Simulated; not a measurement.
# Zr3Ga2: a trial structure relaxed, part 2 of 4

Where does Zr3Ga2 go from the start given, Mg3P2 type (Pn-3m, No. 224)?

DFT PBE, scalar-relativistic, plane waves, PAW.

### 3 A loose first relaxation (candidate A)

The input, input.yaml:

```yaml
crystal:
  lattice:
    - [5.9794761887, 0.0, 0.0]
    - [0.0, 5.9794761887, 0.0]
    - [0.0, 0.0, 5.9794761887]
  atoms:
    - { symbol: Zr, position: [0.0, 0.5, 0.5] }
    - { symbol: Zr, position: [0.0, 0.5, 0.0] }
    - { symbol: Zr, position: [0.5, 0.0, 0.5] }
    - { symbol: Zr, position: [0.0, 0.0, 0.5] }
    - { symbol: Zr, position: [0.5, 0.0, 0.0] }
    - { symbol: Zr, position: [0.5, 0.5, 0.0] }
    - { symbol: Ga, position: [0.25, 0.25, 0.25] }
    - { symbol: Ga, position: [0.25, 0.75, 0.75] }
    - { symbol: Ga, position: [0.75, 0.75, 0.25] }
    - { symbol: Ga, position: [0.75, 0.25, 0.75] }
basis:
  ecutwfc: 420
kpoints:
  mp_grid: { grid: [4, 4, 4] }
hamiltonian:
  xc: pbe
scf:
  occupations: { method: gaussian, width: 0.1 }
  lower_state_search: "off"
output:
  forces: true
  stress: true
  eigenvalues: true
relax:
  adjacent_minimum: "off"
  f_tol: 0.04
  max_steps: 70
  cell: { stress_tol: 0.4 }
```

On the command line:

```bash
> dft run input.yaml --threads 1 --pin off --max-ram 2560MiB --backend cpu --events-out ev --progress --plain --runs-dir out
```

Log:

```text
Warning: RAYON_NUM_THREADS=1 ignored (pool sized by the plan → 1); use --threads N
Engine: dft, x86_64-unknown-linux-gnu
Pseudopotentials: kind: paw
Pseudopotential: Zr, paw, valence charge 12, recommended cutoff 420 eV (normal), Zr.paw
Pseudopotential: Ga, paw, valence charge 13, recommended cutoff 420 eV (normal), Ga.paw
Functional definition: PBE
  parameter kappa = 0.804
  parameter beta = 0.06672455060314922
  exchange = pbe_x(kappa = kappa, mu = beta*pi^2/3)
  correlation = pbe_c(beta = beta)
Crystal: 10 atoms, lattice volume = 213.791 Å³
Basis set: ecut = 420 eV, 4139 PW (Γ), exchange–correlation on 80×80×80 points (8 copies of the dense FFT grid, shifted against one another)
Bands: 75, of which v1, the nominal top of the filled ones, is band 62 counted from 1 (61 counted from 0)
Symmetry: 48 space group operations
Space group: Pn-3m (ITA 224), of the structure as read, at distance tolerance 6.0e-5 Å
k-points: 10 of 64
Non-local potential: Zr, projectors of the file, l = 0: 3, l = 1: 2, l = 2: 2, l = 3: 2
Non-local potential: Ga, projectors of the file, l = 0: 2, l = 1: 2, l = 2: 3, l = 3: 1
PAW form: soft (Blöchl's): semilocal exchange-correlation on the pseudo side does not see the compensation charge
PAW one-centre angular grid: Zr, 590 points (default); XC on 64 Gauss nodes
PAW one-centre angular grid: Ga, 590 points (default); XC on 64 Gauss nodes
Initial density: superposition of atomic densities (neutral atoms: chi_scale 0, normalization atom), corrected by the library's trained network
Initial wavefunctions: pseudopotential atomic-orbital guess
Functional: x = pbe(κ = 0.804, μ = 0.2195149727645171), c = pbe(β = 0.06672455060314922)
SCF iter   1: F=—  HF=-40230.141629 eV  |F-HF|=—  |Δ(HF+E_count)|=         —  Δρ=5.08e-3  dr2=4.83e-2  ethr=1.77e-3  ⟨swp⟩=5.3  Hψ=2851  notcnv=0
preconditioner: auto → Kerker (q_TF=auto, 2.492 Å⁻¹)  [metal: Δε(μ)=0.011 eV  Ē_g=10.363 eV  σ=0.100 eV  W_gap=0.06  n_scr=56 (ndim 8)  ℏωp=22.1 eV  f_vac=0.001  D(μ)=14.15/eV (n_scr^D=146)]
SCF iter   2: F=—  HF=-40230.138359 eV  |F-HF|=—  |Δ(HF+E_count)|=   3.27e-3  Δρ=3.12e-3  dr2=2.15e-2  ethr=3.90e-5  ⟨swp⟩=1.0  Hψ=870  notcnv=0
SCF iter   3: F=—  HF=-40230.135412 eV  |F-HF|=—  |Δ(HF+E_count)|=   2.95e-3  Δρ=5.38e-4  dr2=1.20e-3  ethr=1.73e-5  ⟨swp⟩=2.0  Hψ=878  notcnv=0
SCF iter   4: F=—  HF=-40230.135272 eV  |F-HF|=—  |Δ(HF+E_count)|=   1.40e-4  Δρ=3.40e-4  dr2=4.80e-4  ethr=9.70e-7  ⟨swp⟩=2.0  Hψ=1067  notcnv=0
SCF iter   5: F=—  HF=-40230.135131 eV  |F-HF|=—  |Δ(HF+E_count)|=   1.41e-4  Δρ=1.72e-4  dr2=7.63e-5  ethr=3.87e-7  ⟨swp⟩=2.0  Hψ=1075  notcnv=0
SCF iter   6: F=—  HF=-40230.135455 eV  |F-HF|=—  |Δ(HF+E_count)|=   3.24e-4  Δρ=5.40e-5  dr2=1.09e-5  ethr=6.15e-8  ⟨swp⟩=2.0  Hψ=991  notcnv=0
SCF iter   7: F=—  HF=-40230.135459 eV  |F-HF|=—  |Δ(HF+E_count)|=   4.08e-6  Δρ=1.67e-5  dr2=7.57e-7  ethr=8.75e-9  ⟨swp⟩=2.0  Hψ=868  notcnv=0
SCF iter   8: F=-40230.135460 eV  HF=-40230.135460 eV  |F-HF|=1.57e-8  |Δ(HF+E_count)|=   4.41e-7  Δρ=3.40e-6  dr2=2.62e-8  ethr=8.06e-11  ⟨swp⟩=8.0  Hψ=2984  notcnv=0
SCF 1 converged in 8 iterations: F = -40230.135460 eV  dr2 = 2.62e-8
relax step   1: F+E_penalty+E_count = -40230.13545995 eV  Δ(F+E_penalty+E_count) = +0.000e0 eV  max|allowed force component| = 3.469e-18 eV/Å  Δτ_max = 0.0000 Å  P = +20.905 GPa  Ω = 213.791 Å³  (8 SCF iters, dr2 threshold 1.00e-7 eV, accepted)
Crystal: 10 atoms, lattice volume = 246.607 Å³
Basis set: ecut = 420 eV, 4801 PW (Γ), exchange–correlation on 80×80×80 points (8 copies of the dense FFT grid, shifted against one another)
Initial density: handed on by an earlier stage of this run
Initial wavefunctions: those handed on with the density
iter 1 solved again at ethr=6.84e-4 eV; its pass at ethr=3.10e-3 eV (dr2=8.48e-1 eV) is discarded
SCF iter   1: F=—  HF=-40232.796397 eV  |F-HF|=—  |Δ(HF+E_count)|=         —  Δρ=1.24e-2  dr2=8.45e-1  ethr=6.84e-4  ⟨swp⟩=1.0  Hψ=4006  notcnv=0
preconditioner: auto → LDOS  [metal: Δε(μ)=0.026 eV  Ē_g=10.345 eV  σ=0.100 eV  W_gap=0.14  n_scr=56 (ndim 8)  ℏωp=20.6 eV  f_vac=0.010  D(μ)=15.81/eV (n_scr^D=170)  β→1.0]
SCF iter   2: F=—  HF=-40232.606402 eV  |F-HF|=—  |Δ(HF+E_count)|=   1.90e-1  Δρ=7.79e-3  dr2=1.03e-1  ethr=6.81e-4  ⟨swp⟩=3.2  Hψ=1361  notcnv=0
preconditioner: auto → Kerker (q_TF=auto, 2.433 Å⁻¹)  [metal: Δε(μ)=0.090 eV  Ē_g=9.839 eV  σ=0.100 eV  W_gap=0.44  n_scr=56 (ndim 8)  ℏωp=20.6 eV  f_vac=0.004  D(μ)=16.24/eV (n_scr^D=170)  β→0.5]
SCF iter   3: F=—  HF=-40232.575817 eV  |F-HF|=—  |Δ(HF+E_count)|=   3.06e-2  Δρ=2.60e-3  dr2=2.48e-2  ethr=8.29e-5  ⟨swp⟩=2.1  Hψ=1285  notcnv=0  defer=12
SCF iter   4: F=—  HF=-40232.570567 eV  |F-HF|=—  |Δ(HF+E_count)|=   5.25e-3  Δρ=1.32e-3  dr2=7.73e-3  ethr=2.00e-5  ⟨swp⟩=2.0  Hψ=1086  notcnv=0  defer=12
SCF iter   5: F=—  HF=-40232.570289 eV  |F-HF|=—  |Δ(HF+E_count)|=   2.78e-4  Δρ=4.00e-4  dr2=9.73e-4  ethr=6.23e-6  ⟨swp⟩=2.0  Hψ=862  notcnv=0  defer=12
SCF iter   6: F=—  HF=-40232.570716 eV  |F-HF|=—  |Δ(HF+E_count)|=   4.28e-4  Δρ=1.03e-4  dr2=5.55e-5  ethr=7.85e-7  ⟨swp⟩=2.5  Hψ=1168  notcnv=0  defer=12
SCF iter   7: F=—  HF=-40232.570734 eV  |F-HF|=—  |Δ(HF+E_count)|=   1.80e-5  Δρ=2.65e-5  dr2=3.17e-6  ethr=4.48e-8  ⟨swp⟩=2.4  Hψ=1189  notcnv=0  defer=12
SCF iter   8: F=-40232.570737 eV  HF=-40232.570737 eV  |F-HF|=5.03e-8  |Δ(HF+E_count)|=   2.30e-6  Δρ=7.55e-6  dr2=2.35e-7  ethr=8.06e-10  ⟨swp⟩=7.7  Hψ=3228  notcnv=0
SCF 2 converged in 8 iterations: F = -40232.570737 eV  dr2 = 2.35e-7
relax step   2: F+E_penalty+E_count = -40232.57073656 eV  Δ(F+E_penalty+E_count) = -2.435e0 eV  max|allowed force component| = 3.469e-18 eV/Å  Δτ_max = 0.0000 Å  P = +4.654 GPa  Ω = 246.607 Å³  energy of the carried Pulay correction = -5.929e-3 eV  (8 SCF iters, dr2 threshold 1.00e-6 eV, accepted)
Crystal: 10 atoms, lattice volume = 257.926 Å³
Basis set: ecut = 420 eV, 5041 PW (Γ), exchange–correlation on 80×80×80 points (8 copies of the dense FFT grid, shifted against one another)
iter 1 solved again at ethr=5.36e-5 eV; its pass at ethr=3.10e-3 eV (dr2=6.65e-2 eV) is discarded
SCF iter   1: F=—  HF=-40232.781250 eV  |F-HF|=—  |Δ(HF+E_count)|=         —  Δρ=3.38e-3  dr2=6.60e-2  ethr=5.36e-5  ⟨swp⟩=1.2  Hψ=3920  notcnv=0
preconditioner: auto → Kerker (q_TF=auto, 2.415 Å⁻¹)  [metal: Δε(μ)=0.034 eV  Ē_g=9.953 eV  σ=0.100 eV  W_gap=0.19  n_scr=56 (ndim 8)  ℏωp=20.2 eV  f_vac=0.007  D(μ)=16.30/eV (n_scr^D=170)]
SCF iter   2: F=—  HF=-40232.769891 eV  |F-HF|=—  |Δ(HF+E_count)|=   1.14e-2  Δρ=1.76e-3  dr2=2.30e-2  ethr=5.32e-5  ⟨swp⟩=1.4  Hψ=860  notcnv=0
SCF iter   3: F=—  HF=-40232.765477 eV  |F-HF|=—  |Δ(HF+E_count)|=   4.41e-3  Δρ=9.17e-4  dr2=2.31e-3  ethr=1.85e-5  ⟨swp⟩=2.0  Hψ=1132  notcnv=0
SCF iter   4: F=—  HF=-40232.763796 eV  |F-HF|=—  |Δ(HF+E_count)|=   1.68e-3  Δρ=3.85e-4  dr2=7.29e-4  ethr=1.86e-6  ⟨swp⟩=2.0  Hψ=1135  notcnv=0
SCF iter   5: F=—  HF=-40232.763970 eV  |F-HF|=—  |Δ(HF+E_count)|=   1.74e-4  Δρ=1.39e-4  dr2=1.52e-4  ethr=5.88e-7  ⟨swp⟩=2.1  Hψ=955  notcnv=0
SCF iter   6: F=—  HF=-40232.763962 eV  |F-HF|=—  |Δ(HF+E_count)|=   8.70e-6  Δρ=5.26e-5  dr2=1.22e-5  ethr=1.23e-7  ⟨swp⟩=2.0  Hψ=946  notcnv=0
SCF iter   7: F=—  HF=-40232.763967 eV  |F-HF|=—  |Δ(HF+E_count)|=   5.65e-6  Δρ=2.07e-5  dr2=1.42e-6  ethr=9.86e-9  ⟨swp⟩=2.0  Hψ=1134  notcnv=0
SCF iter   8: F=-40232.763968 eV  HF=-40232.763968 eV  |F-HF|=6.71e-9  |Δ(HF+E_count)|=   4.94e-7  Δρ=7.71e-6  dr2=1.60e-7  ethr=8.06e-10  ⟨swp⟩=6.2  Hψ=3173  notcnv=0
SCF 3 converged in 8 iterations: F = -40232.763968 eV  dr2 = 1.60e-7
relax step   3: F+E_penalty+E_count = -40232.76396778 eV  Δ(F+E_penalty+E_count) = -1.932e-1 eV  max|allowed force component| = 4.684e-18 eV/Å  Δτ_max = 0.0000 Å  P = +0.989 GPa  Ω = 257.926 Å³  energy of the carried Pulay correction = -7.784e-3 eV  (8 SCF iters, dr2 threshold 1.00e-6 eV, accepted)
[... 11 lines left out ...]
relax step   4: F+E_penalty+E_count = -40232.77402970 eV  Δ(F+E_penalty+E_count) = -1.006e-2 eV  max|allowed force component| = 9.483e-18 eV/Å  Δτ_max = 0.0000 Å  P = +0.066 GPa  Ω = 261.162 Å³  energy of the carried Pulay correction = -8.298e-3 eV  (6 SCF iters, dr2 threshold 1.00e-6 eV, accepted)
Basis set: ecut = 420 eV, 5137 PW (Γ), exchange–correlation on 90×90×90 points (8 copies of the dense FFT grid, shifted against one another)
Initial wavefunctions: pseudopotential atomic-orbital guess (no wavefunctions were taken with the density)
iter 1 solved again at ethr=1.41e-7 eV; its pass at ethr=3.10e-3 eV (dr2=1.75e-4 eV) is discarded
SCF iter   1: F=—  HF=-40232.753073 eV  |F-HF|=—  |Δ(HF+E_count)|=         —  Δρ=1.33e-3  dr2=1.61e-4  ethr=1.41e-7  ⟨swp⟩=3.2  Hψ=5070  notcnv=0
preconditioner: auto → Kerker (q_TF=auto, 2.410 Å⁻¹)  [metal: Δε(μ)=0.025 eV  Ē_g=9.829 eV  σ=0.100 eV  W_gap=0.14  n_scr=80 (ndim 8)  ℏωp=20.0 eV  f_vac=0.006  D(μ)=16.69/eV (n_scr^D=170)]
SCF iter   2: F=—  HF=-40232.779117 eV  |F-HF|=—  |Δ(HF+E_count)|=   2.60e-2  Δρ=6.77e-4  dr2=3.43e-5  ethr=1.30e-7  ⟨swp⟩=2.7  Hψ=1185  notcnv=0
SCF iter   3: F=—  HF=-40232.787016 eV  |F-HF|=—  |Δ(HF+E_count)|=   7.90e-3  Δρ=1.92e-4  dr2=5.50e-6  ethr=2.77e-8  ⟨swp⟩=2.0  Hψ=1135  notcnv=0
SCF iter   4: F=—  HF=-40232.787556 eV  |F-HF|=—  |Δ(HF+E_count)|=   5.40e-4  Δρ=3.41e-5  dr2=1.60e-6  ethr=4.43e-9  ⟨swp⟩=2.0  Hψ=1104  notcnv=0
SCF iter   5: F=—  HF=-40232.787570 eV  |F-HF|=—  |Δ(HF+E_count)|=   1.44e-5  Δρ=1.25e-5  dr2=7.04e-7  ethr=1.29e-9  ⟨swp⟩=2.7  Hψ=1132  notcnv=0
SCF iter   6: F=—  HF=-40232.787572 eV  |F-HF|=—  |Δ(HF+E_count)|=   1.30e-6  Δρ=4.13e-6  dr2=1.51e-7  ethr=5.68e-10  ⟨swp⟩=2.0  Hψ=901  notcnv=0
SCF iter   7: F=-40232.787572 eV  HF=-40232.787572 eV  |F-HF|=1.16e-10  |Δ(HF+E_count)|=   3.37e-8  Δρ=6.92e-7  dr2=3.05e-9  ethr=5.16e-12  ⟨swp⟩=3.0  Hψ=2843  notcnv=0
SCF 5 converged in 7 iterations: F = -40232.787572 eV  dr2 = 3.05e-9
relax step   5: F+E_penalty+E_count = -40232.78757174 eV  Δ(F+E_penalty+E_count) = -1.354e-2 eV  max|allowed force component| = 9.021e-18 eV/Å  Δτ_max = 0.0000 Å  P = +0.136 GPa  Ω = 261.162 Å³  stress off target by 1.36e-1 GPa  SCF on the basis re-selected at this cell (its energy is not comparable with the rows above)  (7 SCF iters)
basis re-selected at this cell: Δ(F+E_penalty+E_count) = -1.354e-2 eV, ΔP = +0.070 GPa vs the last step (what re-selecting the basis moved, of the pressure what is left beyond the Pulay correction that the steps carried, after the strain that the cell walked since its last selection, with what the two solves' SCF thresholds leave and, on support functions, any second-order correction that the steps lacked; it is no measure of the basis error at this ecutwfc). The dense FFT grid was sized anew with the basis: this SCF ran on 45×45×45 points, the steps before it on 40×40×40, so part of this shift can come from that change (see relax.cell in the input reference). This SCF's stress stands 1.36e-1 GPa from its target on what of the cell is left free (relax.cell.stress_tol is 4.00e-1 GPa) and its largest allowed force component is 9.02e-18 eV/Å (relax.f_tol is 4.00e-2 eV/Å): within both
SCF converged after 7 iterations
Free energy (F): -40232.787572 eV
Harris-Foulkes:  -40232.787572 eV  (|F-HF|=1.16e-10)
Internal energy: -40232.704338 eV  (E = F + TS)
E sigma→0 (E₀):  -40232.745955 eV
Entropy (-TS):   -0.083234 eV (-8.323 meV/atom)
Fermi energy:    9.233407 eV
--- Per-component energies (eV) ---
  E_band       = -1053.181537
  E_kinetic    = 2453.018758
  E_local      = -13600.154739  (includes V_loc(G=0)·N_el)
  E_nonlocal   = 2164.466999
  E_hartree    = 5697.695277
  E_xc         = -1244.852968
  E_vxc        = -1374.765997  (∫ρ·V_xc dr)
  E_paw        = -25658.656663  (= ΣΔE_a)
  E_vpaw       = -2091.139523  (= ΣTr[D̂ρ^β])
  E_aug_tail   = -0.000286  (compensation charges beyond the density's cutoff)
  E_ewald      = -10044.220715
  E_smearing   = -0.083234  (= −TS)
  E_closure    = -0.000000  (closes the sum)
  Σ components = -40232.787572   (vs F -40232.787572, Δ=0.00e0)
--- Forces (eV/Å), atoms counted from 1 ---
  atom   1  Zr    -0.00000000     0.00000000     0.00000000
  atom   2  Zr     0.00000000    -0.00000000    -0.00000000
  atom   3  Zr     0.00000000     0.00000000     0.00000000
  atom   4  Zr     0.00000000    -0.00000000    -0.00000000
  atom   5  Zr     0.00000000    -0.00000000    -0.00000000
  atom   6  Zr     0.00000000     0.00000000     0.00000000
  atom   7  Ga    -0.00000000    -0.00000000     0.00000000
  atom   8  Ga     0.00000000     0.00000000    -0.00000000
  atom   9  Ga     0.00000000     0.00000000    -0.00000000
  atom  10  Ga     0.00000000    -0.00000000    -0.00000000
  max |Σ_I F_I| component: 3.47e-18 eV/Å
--- Stress (GPa, compression-positive) ---
        0.136097       0.000000      -0.000000
        0.000000       0.136097      -0.000000
       -0.000000      -0.000000       0.136097
  P = ⅓ Tr σ = 0.1361 GPa (1.361 kbar)
--- Band table (eV; the first three rows and the last of 10) ---
  k-point 0: bands = ["-39.6910", "-39.6658", "-39.6658", "-39.6183", "-39.6183", "-39.5953", "-17.9213", "-17.9213", "-17.9213", "-17.8870", "-17.8870", "-17.8870", "-17.8055", "-17.8055", "-17.8055", "-17.7834", "-17.7834", "-17.7834", "-17.3719", "-17.3719", "-17.3719", "-17.3676", "-17.3676", "-17.3676", "-4.7848", "-4.7848", "-4.7789", "-4.7731", "-4.7731", "-4.7731", "-4.7670", "-4.7670", "-4.7670", "-4.7624", "-4.7624", "-4.7624", "-4.7242", "-4.7242", "-4.7115", "-4.7115", "-4.7115", "-4.7099", "-4.7099", "-4.7099", "1.9690", "3.6357", "3.6357", "3.6357", "6.0353", "6.0353", "6.9069", "7.3933", "7.3933", "7.3933", "8.2838", "8.2838", "8.6312", "8.6867", "8.6867", "8.6867", "9.1075", "9.2520", "9.2520", "9.2520", "10.2514", "10.2514", "10.2514", "10.9596", "10.9596", "11.3985", "11.3985", "11.4309", "11.4309", "11.4309", "11.7315"]
  k-point 1: bands = ["-39.6864", "-39.6685", "-39.6589", "-39.6253", "-39.6159", "-39.5997", "-17.9148", "-17.9148", "-17.8887", "-17.8887", "-17.8657", "-17.8142", "-17.8075", "-17.8050", "-17.8050", "-17.7883", "-17.7883", "-17.7640", "-17.4501", "-17.4464", "-17.3721", "-17.3721", "-17.3680", "-17.3680", "-4.7832", "-4.7818", "-4.7762", "-4.7750", "-4.7723", "-4.7723", "-4.7691", "-4.7674", "-4.7674", "-4.7647", "-4.7619", "-4.7619", "-4.7225", "-4.7222", "-4.7135", "-4.7121", "-4.7121", "-4.7121", "-4.7102", "-4.7102", "2.1784", "3.3459", "3.6427", "3.6427", "6.1571", "6.3881", "7.0846", "7.1007", "7.5894", "7.5894", "8.0138", "8.4452", "8.5348", "8.5348", "8.7496", "8.8746", "8.8922", "9.2094", "9.2262", "9.2262", "9.9436", "10.0043", "10.0043", "10.9215", "11.0366", "11.2461", "11.3547", "11.3974", "11.3974", "11.4483", "11.9623"]
  k-point 2: bands = ["-39.6764", "-39.6764", "-39.6421", "-39.6421", "-39.6089", "-39.6089", "-17.9046", "-17.9046", "-17.8942", "-17.8942", "-17.8164", "-17.8164", "-17.8011", "-17.8011", "-17.7964", "-17.7964", "-17.6348", "-17.6348", "-17.6283", "-17.6283", "-17.3724", "-17.3724", "-17.3684", "-17.3684", "-4.7793", "-4.7793", "-4.7750", "-4.7750", "-4.7712", "-4.7712", "-4.7702", "-4.7702", "-4.7682", "-4.7682", "-4.7613", "-4.7613", "-4.7182", "-4.7182", "-4.7172", "-4.7172", "-4.7127", "-4.7127", "-4.7104", "-4.7104", "2.7228", "2.7228", "3.6498", "3.6498", "6.5421", "6.5421", "7.2369", "7.2369", "7.7385", "7.7385", "8.0642", "8.0642", "8.0959", "8.0959", "9.0184", "9.0184", "9.0241", "9.0241", "9.1636", "9.1636", "9.8500", "9.8500", "10.5007", "10.5007", "10.9677", "10.9677", "11.2554", "11.2554", "11.6116", "11.6116", "11.8352"]
  k-point 9: bands = ["-39.6427", "-39.6427", "-39.6427", "-39.6425", "-39.6425", "-39.6425", "-17.8313", "-17.8122", "-17.7991", "-17.7991", "-17.7966", "-17.7966", "-17.6507", "-17.6507", "-17.6507", "-17.6383", "-17.6383", "-17.6383", "-17.6309", "-17.6309", "-17.6309", "-17.6284", "-17.6284", "-17.6284", "-4.7821", "-4.7821", "-4.7821", "-4.7740", "-4.7740", "-4.7740", "-4.7734", "-4.7622", "-4.7622", "-4.7622", "-4.7615", "-4.7615", "-4.7179", "-4.7179", "-4.7179", "-4.7175", "-4.7175", "-4.7080", "-4.7080", "-4.7080", "3.2588", "3.2588", "3.2588", "3.3702", "6.6397", "6.6397", "6.6397", "7.3648", "8.0198", "8.0198", "8.0198", "8.4187", "8.4187", "8.8787", "8.8787", "8.8787", "9.7352", "9.7352", "9.7352", "10.0976", "10.0976", "10.0976", "10.4477", "10.4477", "10.7760", "10.7872", "10.7872", "10.7872", "10.9232", "10.9232", "10.9232"]
--- Relaxed structure (4 steps of the walk, 4 accepted, 1 SCFs on fresh bases) ---
  F+E_penalty+E_count = -40232.78757174 eV   max|allowed force component| = 9.021e-18 eV/Å   (the final SCF, on the basis selected at the relaxed cell)
  cell:  # Å, volume = 261.1623 Å³
    - [6.392000962789474, 2.4395112628904986e-33, 7.703719777548943e-34]
    - [2.0543252740130515e-33, 6.392000962789474, -1.1555579666323415e-33]
    - [-1.283953296258157e-34, -1.1555579666323415e-33, 6.392000962789474]
  atoms:
    - { symbol: Zr, position: [-6.377068978043067e-34, 0.5, 0.5] }
    - { symbol: Zr, position: [8.028556489276513e-35, 0.5, 1.1647246889032172e-34] }
    - { symbol: Zr, position: [0.5, 1.4102344947810593e-34, 0.5] }
    - { symbol: Zr, position: [1.3564479682968888e-34, 4.708051043362925e-35, 0.5] }
    - { symbol: Zr, position: [0.5, 9.807810591491661e-35, 4.534424361378937e-35] }
    - { symbol: Zr, position: [0.5, 0.5, 2.9239739777593365e-35] }
    - { symbol: Ga, position: [0.25, 0.25, 0.25] }
    - { symbol: Ga, position: [0.25, 0.7500000000000002, 0.7500000000000002] }
    - { symbol: Ga, position: [0.7500000000000002, 0.7500000000000002, 0.25] }
    - { symbol: Ga, position: [0.7500000000000002, 0.25, 0.7500000000000002] }
```

Wall time 56 s (1 thread of Intel Xeon Platinum 8375C at 2.90GHz (Ice Lake), shared host); peak memory 0.62 GiB.

Relaxation path:

| step | energy from step 1 (eV/cell) | largest force component (eV/Å) | pressure (GPa) | volume (Å³) |
| --- | --- | --- | --- | --- |
| 1 | 0.0000 | 0.0000 | 20.91 | 213.79 |
| 2 | -2.4353 | 0.0000 | 4.65 | 246.61 |
| 3 | -2.6285 | 0.0000 | 0.99 | 257.93 |
| 4 | -2.6386 | 0.0000 | 0.07 | 261.16 |
| 5 | -2.6521 | 0.0000 | 0.14 | 261.16 |

Step 1 is the start. Step 5 repeats the geometry before it on a plane-wave basis chosen anew for that cell, so its energy need not be comparable with the rows above.

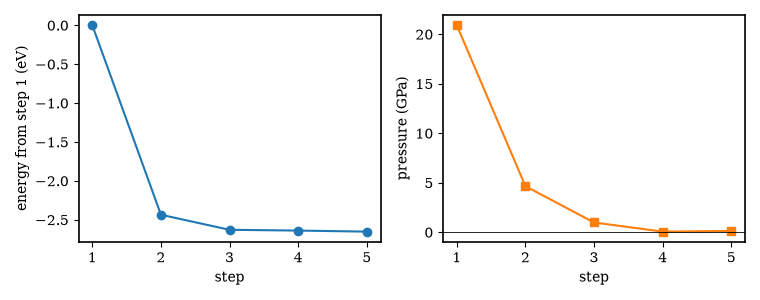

Energy and pressure along the relaxation.

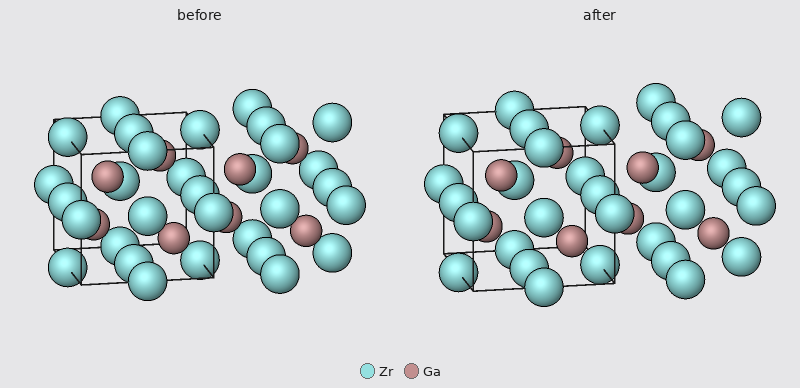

Before and after, at one scale.

|  | before | after | change |
| --- | --- | --- | --- |
| a (Å) | 5.979 | 6.392 | +6.9 % |
| b (Å) | 5.979 | 6.392 | +6.9 % |
| c (Å) | 5.979 | 6.392 | +6.9 % |
| volume (Å³/atom) | 21.38 | 26.12 | +22.2 % |
| shortest distance (Å) | 2.589 | 2.768 | +6.9 % |
| space group (0.01 Å) | Pn-3m | Pn-3m | same |

Forces and stress were held to the start's 48 operations: a distortion of lower symmetry was not tested.

[end of part 2 of 4]
